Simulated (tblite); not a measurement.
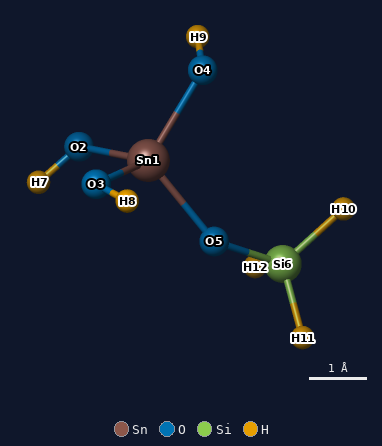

Fig. 1: The input geometry (ball-and-stick view, seen at a tilt; atoms are numbered from 1 in the order of the input). Sticks mark near contacts. Bond lengths as drawn: H–O 0.96 Å, H–Si 1.46 Å, O–Si 1.63 Å and O–Sn 1.88 to 1.89 Å.

Geometry relaxation, with input and output: SnSiH₆O₄ (part 1 of 3)

SnSiH₆O₄ ((OH)3Sn-O-SiH3), computed with GFN1-xTB, R-SCC, ddPCM solvent (tblite 0.8.0).

The geometry comes from this level: GFN2-xTB.

## Input file (run.py)
```python
"""GFN1-xTB geometry optimisation with ASE"""
import json
import numpy as np
from ase import Atoms
from tblite.ase import TBLite
from ase.units import Hartree
from ase.units import Debye
from ase.optimize import BFGSLineSearch

molecule = Atoms(
    symbols=["Sn", "O", "O", "O", "O", "Si", "H", "H", "H", "H", "H", "H"],
    positions=[
        [0.815860, 0.639120, 0.167410],
        [2.267110, -0.556150, 0.011000],
        [1.229330, 2.244550, -0.719550],
        [0.522290, 0.921280, 2.003930],
        [-0.747070, -0.028200, -0.653730],
        [-1.836790, -1.221260, -0.447740],
        [2.683210, -0.574960, -0.852910],
        [0.490730, 2.846450, -0.831860],
        [0.958110, 0.285640, 2.576600],
        [-2.461930, -1.107440, 0.868250],
        [-2.747530, -0.930780, -1.546440],
        [-1.173310, -2.518240, -0.574970],
    ],
)
start = molecule.get_positions()

molecule.calc = TBLite(
    method="GFN1-xTB",
    charge=0,
    accuracy=0.1,
    solvation=("ddX", 32.7, "pcm"),
    verbosity=0,
)
opt = BFGSLineSearch(molecule, trajectory="opt.traj", logfile="-")
done = opt.run(fmax=0.005, steps=500)
print("converged:", done, "after", opt.nsteps, "steps")
print(f"E: {molecule.get_potential_energy() / Hartree:.6f} Eh")
print(f"Dipole: {np.linalg.norm(molecule.get_dipole_moment()) / Debye:.4f} D")
print("Charges:", np.round(molecule.get_charges(), 4))
print("Final positions (angstrom):")
for a in molecule:
    print(f"{a.symbol:<2} {a.x:12.6f} {a.y:12.6f} {a.z:12.6f}")
print(f"largest displacement {np.linalg.norm(molecule.positions - start, axis=1).max():.4f} angstrom")
json.dump(dict(energy=molecule.get_potential_energy(), forces=molecule.get_forces().tolist(), dipole=molecule.get_dipole_moment().tolist(), charges=molecule.get_charges().tolist(),
               symbols=molecule.get_chemical_symbols(), start=start.tolist(), final=molecule.positions.tolist(), success=bool(done)), open("results.json", "w"))
```

Launched with:
```bash
python run.py
```

## The program's output
```
Step[ FC]     Time          Energy          fmax
BFGSLineSearch:    0[  0] 17:32:29     -719.974297       1.1043
BFGSLineSearch:    1[  2] 17:32:30     -720.003835       0.4345
BFGSLineSearch:    2[  4] 17:32:31     -720.017815       0.3779
BFGSLineSearch:    3[  6] 17:32:31     -720.029950       0.5017
BFGSLineSearch:    4[  8] 17:32:32     -720.049353       0.2386
BFGSLineSearch:    5[  9] 17:32:32     -720.057487       0.3157
BFGSLineSearch:    6[ 11] 17:32:33     -720.060825       0.2281
BFGSLineSearch:    7[ 13] 17:32:34     -720.068578       0.3318
BFGSLineSearch:    8[ 14] 17:32:34     -720.078513       0.2742
BFGSLineSearch:    9[ 15] 17:32:34     -720.087220       0.6580
BFGSLineSearch:   10[ 17] 17:32:35     -720.099816       0.6817
BFGSLineSearch:   11[ 18] 17:32:35     -720.114203       0.3144
BFGSLineSearch:   12[ 20] 17:32:36     -720.122425       0.2919
BFGSLineSearch:   13[ 21] 17:32:36     -720.132719       0.4630
BFGSLineSearch:   14[ 22] 17:32:36     -720.140003       0.3030
BFGSLineSearch:   15[ 23] 17:32:36     -720.145742       0.1967
BFGSLineSearch:   16[ 25] 17:32:37     -720.148628       0.1993
BFGSLineSearch:   17[ 27] 17:32:38     -720.157053       0.2239
BFGSLineSearch:   18[ 29] 17:32:38     -720.161167       0.2831
BFGSLineSearch:   19[ 30] 17:32:38     -720.167903       0.2908
BFGSLineSearch:   20[ 31] 17:32:39     -720.173110       0.1456
BFGSLineSearch:   21[ 33] 17:32:39     -720.175674       0.2090
BFGSLineSearch:   22[ 34] 17:32:39     -720.177306       0.0587
BFGSLineSearch:   23[ 36] 17:32:40     -720.178655       0.1314
BFGSLineSearch:   24[ 38] 17:32:40     -720.179862       0.0830
BFGSLineSearch:   25[ 39] 17:32:41     -720.180679       0.0600
BFGSLineSearch:   26[ 40] 17:32:41     -720.181334       0.0306
BFGSLineSearch:   27[ 41] 17:32:41     -720.181647       0.0315
BFGSLineSearch:   28[ 42] 17:32:41     -720.181821       0.0467
BFGSLineSearch:   29[ 43] 17:32:42     -720.181932       0.0161
BFGSLineSearch:   30[ 44] 17:32:42     -720.182068       0.0226
BFGSLineSearch:   31[ 45] 17:32:42     -720.182220       0.0348
BFGSLineSearch:   32[ 47] 17:32:42     -720.182333       0.0309
BFGSLineSearch:   33[ 49] 17:32:43     -720.182442       0.0382
BFGSLineSearch:   34[ 51] 17:32:43     -720.182550       0.0201
BFGSLineSearch:   35[ 53] 17:32:44     -720.182642       0.0263
BFGSLineSearch:   36[ 55] 17:32:44     -720.182721       0.0386
BFGSLineSearch:   37[ 57] 17:32:44     -720.182787       0.0215
BFGSLineSearch:   38[ 59] 17:32:45     -720.182829       0.0110
BFGSLineSearch:   39[ 60] 17:32:45     -720.182840       0.0065
BFGSLineSearch:   40[ 61] 17:32:45     -720.182848       0.0100
BFGSLineSearch:   41[ 63] 17:32:45     -720.182859       0.0130
BFGSLineSearch:   42[ 65] 17:32:46     -720.182874       0.0094
BFGSLineSearch:   43[ 66] 17:32:46     -720.182881       0.0062
BFGSLineSearch:   44[ 68] 17:32:46     -720.182897       0.0153
BFGSLineSearch:   45[ 70] 17:32:47     -720.182931       0.0149
BFGSLineSearch:   46[ 72] 17:32:47     -720.182975       0.0109
BFGSLineSearch:   47[ 74] 17:32:47     -720.183024       0.0156
BFGSLineSearch:   48[ 76] 17:32:48     -720.183099       0.0626
BFGSLineSearch:   49[ 79] 17:32:49     -720.183193       0.1157
BFGSLineSearch:   50[ 81] 17:32:49     -720.183300       0.1113
BFGSLineSearch:   51[ 82] 17:32:49     -720.183565       0.0423
BFGSLineSearch:   52[ 84] 17:32:50     -720.183788       0.0255
BFGSLineSearch:   53[ 85] 17:32:50     -720.183925       0.0150
BFGSLineSearch:   54[ 87] 17:32:50     -720.184014       0.0295
BFGSLineSearch:   55[ 89] 17:32:51     -720.184117       0.0288
BFGSLineSearch:   56[ 91] 17:32:51     -720.184183       0.0283
BFGSLineSearch:   57[ 93] 17:32:51     -720.184356       0.0293
BFGSLineSearch:   58[ 95] 17:32:52     -720.184533       0.0359
BFGSLineSearch:   59[ 97] 17:32:52     -720.184632       0.0290
BFGSLineSearch:   60[100] 17:32:53     -720.184879       0.0422
BFGSLineSearch:   61[101] 17:32:53     -720.184981       0.0228
BFGSLineSearch:   62[102] 17:32:53     -720.185025       0.0340
BFGSLineSearch:   63[103] 17:32:54     -720.185115       0.0192
BFGSLineSearch:   64[104] 17:32:54     -720.185174       0.0236
BFGSLineSearch:   65[105] 17:32:54     -720.185209       0.0270
BFGSLineSearch:   66[107] 17:32:54     -720.185247       0.0232
BFGSLineSearch:   67[109] 17:32:55     -720.185340       0.0220
BFGSLineSearch:   68[111] 17:32:55     -720.185415       0.0497
BFGSLineSearch:   69[113] 17:32:55     -720.185483       0.0328
BFGSLineSearch:   70[114] 17:32:56     -720.185590       0.0441
BFGSLineSearch:   71[116] 17:32:56     -720.185767       0.0348
BFGSLineSearch:   72[118] 17:32:56     -720.185922       0.0288
BFGSLineSearch:   73[119] 17:32:57     -720.185947       0.0094
BFGSLineSearch:   74[120] 17:32:57     -720.185956       0.0115
BFGSLineSearch:   75[122] 17:32:57     -720.185965       0.0066
BFGSLineSearch:   76[124] 17:32:57     -720.185975       0.0146
BFGSLineSearch:   77[125] 17:32:58     -720.185980       0.0044
converged: True after 77 steps
E: -26.466347 Eh
Dipole: 2.5456 D
Charges: [ 0.8406 -0.5528 -0.5533 -0.5531 -0.4295  0.3414  0.3843  0.3839  0.3841
 -0.0819 -0.0818 -0.082 ]
Final positions (angstrom):
Sn     1.006261     0.658718     0.300454
O      2.564702    -0.396314     0.123912
O      1.172407     2.163723    -0.831646
O      0.893441     1.272812     2.084674
O     -0.586181    -0.380759    -0.175619
Si    -1.889586    -1.241118    -0.569337
H      2.593026    -0.887033    -0.695202
H      0.363573     2.666483    -0.905281
H      0.648781     0.590874     2.707019
H     -2.799972    -1.222788     0.557818
H     -2.500231    -0.629502    -1.732318
H     -1.466170    -2.595082    -0.864464
largest displacement 0.6154 angstrom
```

## Trajectory as extended XYZ (Å, eV, eV/Å), 39 of the 78 frames kept, from step=0 to step=77
```
12
Properties=species:S:1:pos:R:3:forces:R:3 step=0 energy=-719.97430
Sn    0.8159    0.6391    0.1674    0.8234   0.2946   0.2773
O     2.2671   -0.5562    0.0110    0.1531   0.0124  -0.1887
O     1.2293    2.2445   -0.7196   -0.0706   0.3553  -0.1046
O     0.5223    0.9213    2.0039    0.0847  -0.1081   0.2944
O    -0.7471   -0.0282   -0.6537   -0.8368  -0.7205  -0.0099
Si   -1.8368   -1.2213   -0.4477    0.0572   0.1879  -0.1947
H     2.6832   -0.5750   -0.8529   -0.1232  -0.0125   0.1799
H     0.4907    2.8464   -0.8319    0.1634  -0.1789   0.0413
H     0.9581    0.2856    2.5766   -0.1369   0.1495  -0.1973
H    -2.4619   -1.1074    0.8682    0.0753  -0.0206  -0.2586
H    -2.7475   -0.9308   -1.5464   -0.0280  -0.1871   0.1620
H    -1.1733   -2.5182   -0.5750   -0.1617   0.2281  -0.0009
12
Properties=species:S:1:pos:R:3:forces:R:3 step=2 energy=-720.01782
Sn    0.8492    0.6533    0.1781   -0.0607   0.0737  -0.0417
O     2.2726   -0.5567    0.0113    0.2634  -0.0950  -0.1198
O     1.2368    2.2551   -0.7237   -0.0501   0.3548  -0.1199
O     0.5204    0.9255    2.0107    0.0978  -0.0871   0.2728
O    -0.7698   -0.0495   -0.6510    0.2963   0.0954   0.2111
Si   -1.8444   -1.2235   -0.4548   -0.1581  -0.1024  -0.0338
H     2.6817   -0.5760   -0.8539   -0.0695  -0.0191   0.0931
H     0.4885    2.8456   -0.8312    0.1480  -0.1512   0.0348
H     0.9574    0.2838    2.5748   -0.1235   0.1300  -0.1518
H    -2.4586   -1.1090    0.8543   -0.0511  -0.0374  -0.0799
H    -2.7514   -0.9414   -1.5394   -0.2027  -0.1488  -0.0361
H    -1.1824   -2.5071   -0.5753   -0.0898  -0.0130  -0.0288
12
Properties=species:S:1:pos:R:3:forces:R:3 step=4 energy=-720.04935
Sn    0.8737    0.6799    0.1826    0.1960  -0.0074   0.0461
O     2.3070   -0.5676    0.0172   -0.0638   0.2084  -0.0971
O     1.2650    2.2978   -0.7407   -0.1239  -0.0098   0.0665
O     0.5194    0.9412    2.0345    0.1151  -0.0145  -0.0845
O    -0.7525   -0.0678   -0.6086    0.1152   0.0386   0.0745
Si   -1.8613   -1.2241   -0.4707   -0.0003  -0.0370   0.0071
H     2.6804   -0.5811   -0.8647   -0.0403  -0.0262   0.0980
H     0.4817    2.8428   -0.8289    0.1137  -0.0536  -0.0048
H     0.9534    0.2776    2.5705   -0.0538   0.0421  -0.0387
H    -2.4690   -1.1167    0.8336   -0.1484  -0.0144   0.0584
H    -2.7934   -0.9763   -1.5428   -0.0703  -0.0187  -0.0527
H    -1.2043   -2.5056   -0.5821   -0.0393  -0.1075  -0.0729
12
Properties=species:S:1:pos:R:3:forces:R:3 step=6 energy=-720.06083
Sn    0.9064    0.6942    0.1894   -0.2175   0.0678  -0.0119
O     2.3138   -0.5447    0.0156    0.1473  -0.0021   0.0117
O     1.2722    2.3074   -0.7369   -0.0772   0.0121   0.0408
O     0.5343    0.9502    2.0305    0.0587   0.1249  -0.1090
O    -0.7313   -0.0770   -0.5753   -0.0711  -0.1518   0.0652
Si   -1.8648   -1.2231   -0.4774   -0.0036   0.0173   0.0524
H     2.6784   -0.5877   -0.8656    0.0108  -0.0227  -0.0295
H     0.4836    2.8421   -0.8299    0.0847  -0.0284  -0.0083
H     0.9459    0.2776    2.5661    0.0210  -0.0769   0.0665
H    -2.4956   -1.1227    0.8309   -0.0288  -0.0211  -0.1357
H    -2.8221   -0.9953   -1.5512    0.1616   0.0259   0.1090
H    -1.2206   -2.5209   -0.5963   -0.0860   0.0549  -0.0512
12
Properties=species:S:1:pos:R:3:forces:R:3 step=8 energy=-720.07851
Sn    0.8989    0.6952    0.1829    0.0972   0.1130   0.0872
O     2.3457   -0.4997    0.0186    0.1756  -0.0301  -0.1690
O     1.2754    2.3138   -0.7216   -0.0993   0.0018   0.0032
O     0.5810    0.9814    2.0241    0.0660   0.0772   0.0088
O    -0.7208   -0.1187   -0.5245    0.0223   0.0591  -0.0553
Si   -1.8715   -1.2344   -0.4700   -0.1285  -0.0769   0.0484
H     2.6787   -0.6017   -0.8744   -0.0717   0.0057   0.1454
H     0.4911    2.8487   -0.8373    0.0548  -0.0048  -0.0113
H     0.9301    0.2753    2.5640   -0.0246  -0.0203   0.0007
H    -2.5403   -1.1350    0.8010   -0.0971  -0.0274   0.1616
H    -2.8056   -1.0000   -1.5357   -0.0806   0.1508  -0.2143
H    -1.2628   -2.5250   -0.6271    0.0859  -0.2482  -0.0054
12
Properties=species:S:1:pos:R:3:forces:R:3 step=10 energy=-720.09982
Sn    0.9170    0.7067    0.1866    0.0793  -0.0719   0.1016
O     2.4121   -0.4447    0.0167   -0.0247   0.0579   0.0071
O     1.2833    2.3289   -0.7087   -0.4376   0.2882  -0.1298
O     0.6497    1.0401    2.0322    0.2604  -0.5195   0.3564
O    -0.7102   -0.1729   -0.4620   -0.0613  -0.0704   0.0081
Si   -1.8999   -1.2613   -0.4598    0.0573  -0.0502  -0.1501
H     2.6743   -0.6210   -0.8844   -0.0172  -0.0150  -0.0173
H     0.4945    2.8668   -0.8497    0.3775  -0.2382   0.0547
H     0.9058    0.2680    2.5609   -0.2200   0.5402  -0.3505
H    -2.6155   -1.1574    0.7895   -0.0038  -0.0715   0.0917
H    -2.8044   -0.9830   -1.5548    0.0383   0.1363  -0.0758
H    -1.3067   -2.5699   -0.6663   -0.0481   0.0140   0.1039
12
Properties=species:S:1:pos:R:3:forces:R:3 step=12 energy=-720.12243
Sn    0.9237    0.6998    0.1934   -0.0835   0.0159   0.0687
O     2.4482   -0.4052    0.0142    0.0770  -0.0597  -0.2751
O     1.2600    2.3280   -0.7086    0.2016  -0.1674  -0.0156
O     0.6994    1.0630    2.0415    0.0597   0.0331  -0.0768
O    -0.7084   -0.2154   -0.4241   -0.0307  -0.0999   0.0665
Si   -1.9226   -1.2832   -0.4619    0.1520   0.0071  -0.1341
H     2.6740   -0.6296   -0.8925   -0.0825   0.0486   0.2514
H     0.5052    2.8841   -0.8581   -0.2545   0.1342  -0.0285
H     0.8968    0.2870    2.5606   -0.0314  -0.0349   0.0563
H    -2.6560   -1.1903    0.7884    0.0503  -0.0723  -0.0753
H    -2.7811   -0.9313   -1.5830    0.0916   0.0198   0.0739
H    -1.3392   -2.6070   -0.6698   -0.1495   0.1754   0.0887
12
Properties=species:S:1:pos:R:3:forces:R:3 step=14 energy=-720.14000
Sn    0.9263    0.6936    0.2075    0.0224   0.1675  -0.1459
O     2.4766   -0.3586   -0.0045    0.0051   0.0226   0.2689
O     1.2391    2.3171   -0.7210   -0.0884  -0.0405  -0.0279
O     0.7745    1.0933    2.0425    0.0247  -0.0171   0.1358
O    -0.6870   -0.2732   -0.3567    0.0594   0.0314   0.0215
Si   -1.9297   -1.2901   -0.4734    0.0555  -0.0146  -0.0826
H     2.6699   -0.6348   -0.8913    0.0288  -0.0932  -0.2869
H     0.4946    2.8997   -0.8669    0.0029  -0.1027   0.0465
H     0.8729    0.3037    2.5720   -0.0457   0.0411   0.0160
H    -2.6860   -1.2489    0.7500   -0.1223   0.0550   0.1583
H    -2.7396   -0.8764   -1.5982    0.0199   0.0350  -0.0318
H    -1.4115   -2.6253   -0.6597    0.0376  -0.0844  -0.0721
12
Properties=species:S:1:pos:R:3:forces:R:3 step=16 energy=-720.14863
Sn    0.9362    0.7038    0.2089    0.0321  -0.0415   0.0321
O     2.5074   -0.3308   -0.0085   -0.0024  -0.0748  -0.1847
O     1.2284    2.3158   -0.7334   -0.0301   0.0169  -0.0694
O     0.8118    1.1126    2.0528    0.0233  -0.0859   0.0592
O    -0.6733   -0.3059   -0.3163    0.0038  -0.0190   0.0153
Si   -1.9338   -1.3012   -0.4745   -0.0083   0.0396   0.0261
H     2.6627   -0.6471   -0.9003   -0.0481   0.0527   0.1642
H     0.4842    2.8995   -0.8669   -0.0468  -0.0578   0.0337
H     0.8611    0.3161    2.5819   -0.0465   0.1024  -0.0317
H    -2.7248   -1.2663    0.7437    0.0289   0.0537  -0.0483
H    -2.7166   -0.8464   -1.6103    0.0704  -0.0090   0.0539
H    -1.4434   -2.6502   -0.6771    0.0237   0.0227  -0.0504
12
Properties=species:S:1:pos:R:3:forces:R:3 step=18 energy=-720.16117
Sn    0.9558    0.7087    0.2212    0.0213  -0.0299   0.0257
O     2.5117   -0.3373   -0.0249    0.0036   0.0454   0.1764
O     1.1919    2.2935   -0.7953   -0.0714  -0.0925   0.0642
O     0.8476    1.1245    2.0666    0.0200   0.0212  -0.0061
O    -0.6418   -0.3338   -0.2713    0.0988   0.0468   0.0604
Si   -1.9139   -1.3000   -0.4616   -0.1422   0.0251  -0.2434
H     2.6434   -0.6537   -0.9120    0.0069  -0.0676  -0.1895
H     0.4243    2.8601   -0.8411   -0.0258  -0.0106  -0.0017
H     0.8334    0.3433    2.6184   -0.0216   0.0423  -0.0516
H    -2.7407   -1.2530    0.7265    0.0262   0.0116   0.0211
H    -2.6512   -0.7960   -1.6146    0.0601  -0.0544   0.1145
H    -1.4604   -2.6562   -0.7119    0.0240   0.0628   0.0302
```

Run time: the tblite run behind this (12 atoms in its input) took 29 s on one thread of Arm Neoverse V2. The host was shared with other jobs.
